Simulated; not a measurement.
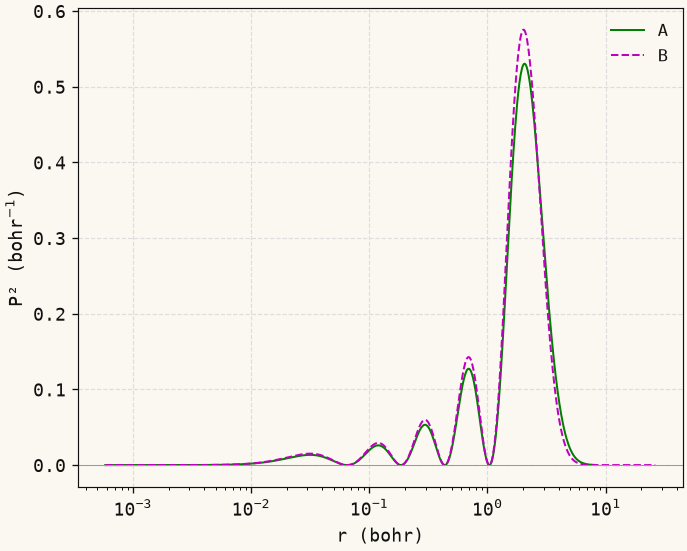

A free Rn atom was computed in two configurations: [Xe] 4f14 5d10 6s2 6p5 7p1 (high spin); [Xe] 4f14 5d10 6s2 6p6. Computed with the in-house radial solver: scalar-relativistic Kohn-Sham, r2SCAN, spin-polarised, spherical densities, finite nucleus.

The plot shows P² of the 6p up orbital in both runs (large components where relativistic).

Question: Assign A and B.

Answer: A is [Xe] 4f14 5d10 6s2 6p6 (⟨r⟩ = 2.47 bohr, eigenvalue −8.05 eV); B is [Xe] 4f14 5d10 6s2 6p5 7p1 (high spin) (⟨r⟩ = 2.34 bohr, eigenvalue −13.1 eV). The orbital is smaller where the other electrons screen the nucleus less.

Timing: of two timed runs behind this, the shorter took 0.26 s of wall time and the longer 0.66 s, on one thread (processor not recorded).
